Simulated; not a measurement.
```xyz
14

C    -2.2087   -0.3274    0.1277
C    -1.1844    0.2507   -0.5030
B     0.3071    0.0927   -0.0797
C     0.7473   -0.7699    1.1522
C     1.3922    0.8350   -0.9378
H    -2.0550   -0.9583    0.9983
H    -3.2399   -0.2008   -0.1910
H    -1.4254    0.8691   -1.3690
H     1.3168   -0.1413    1.8481
H     1.4592   -1.5362    0.8212
H    -0.0469   -1.2641    1.7137
H     2.4224    0.7000   -0.6030
H     1.3257    0.5107   -1.9843
H     1.1768    1.9107   -0.9644
```

Geometry: PBE0-D4/def2-TZVP.

All numbers below come from an electronic-structure code, RKS PBE0-D4/def2-TZVPP.

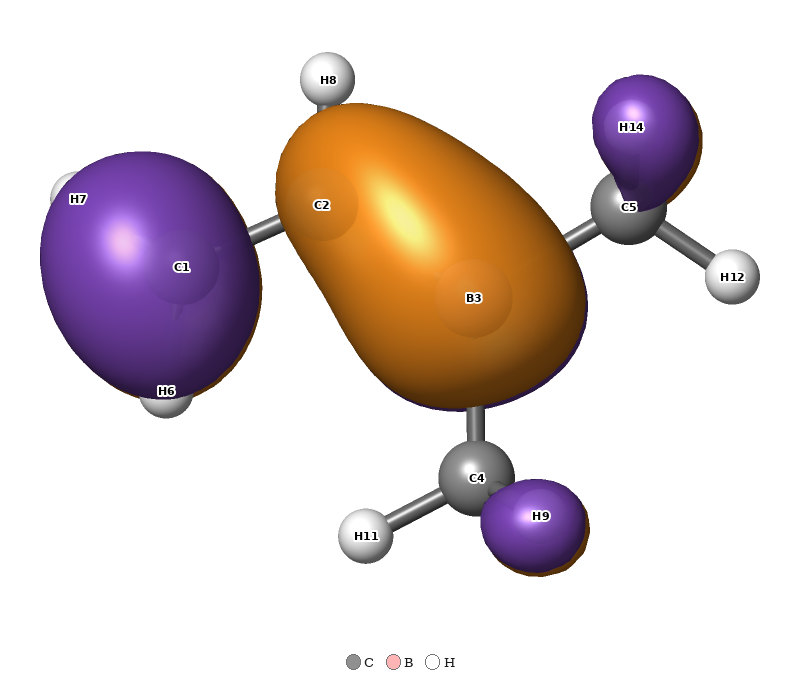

C$_{4}$H$_{9}$B. The LUMO at ±0.1 Å⁻³ᐟ² (orange and purple are the two phases), seen across its widest extent.

**Describe this orbital and give its energy.**

It lies mainly on B3 (about 30 %), C1 (about 30 %) and C2 (about 20 %). Its energy is −1.34 eV.

Cost: a run of the PBE0-D4/def2-TZVPP single point behind this (14 atoms in its input) needed 3.1 s (wall time) on 4 threads of Arm Neoverse V2. The host was shared, so the time is rough. The program was a development build.
